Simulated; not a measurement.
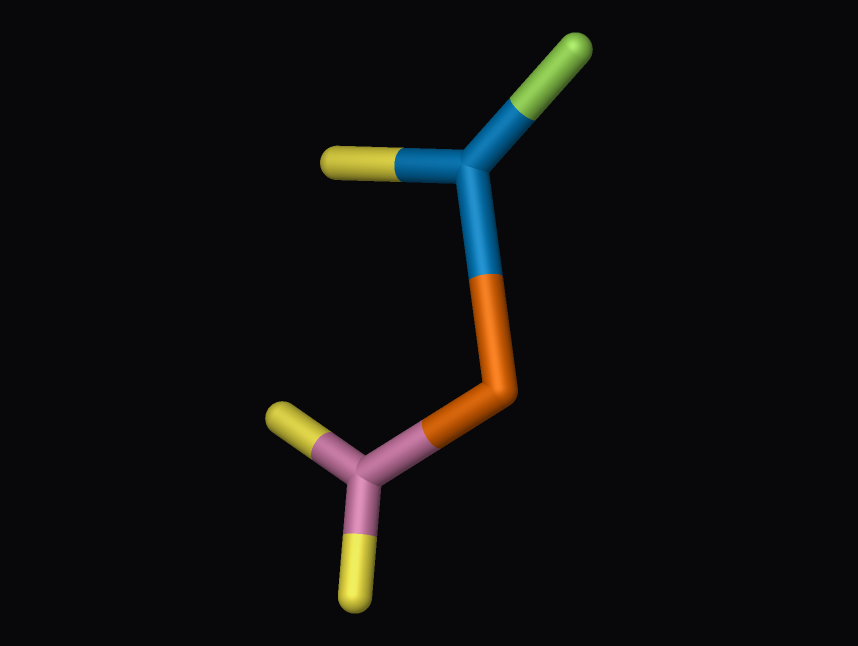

The picture comes from a calculation with the program.

The picture shows a molecular structure as a stick model. Colours: boron pink, sulfur orange, aluminium blue, oxygen green, hydrogen yellow.

The species has charge −1 and is a spin singlet.

Question: Give the formula.

Answer: AlBH₃OS⁻, 7 atoms: 1 aluminium, 1 boron, 3 hydrogen, 1 oxygen and 1 sulfur.

Question: Name some functional groups or characteristic bonds that it holds.

Answer: Among them: B–H bond.

The PBE0-D4/def2-TZVPD relaxation behind this (7 atoms in its input) took 1.7 min of wall time on 2 threads of Intel Xeon Platinum 8488C. The host was shared with other jobs. The program was a development build.
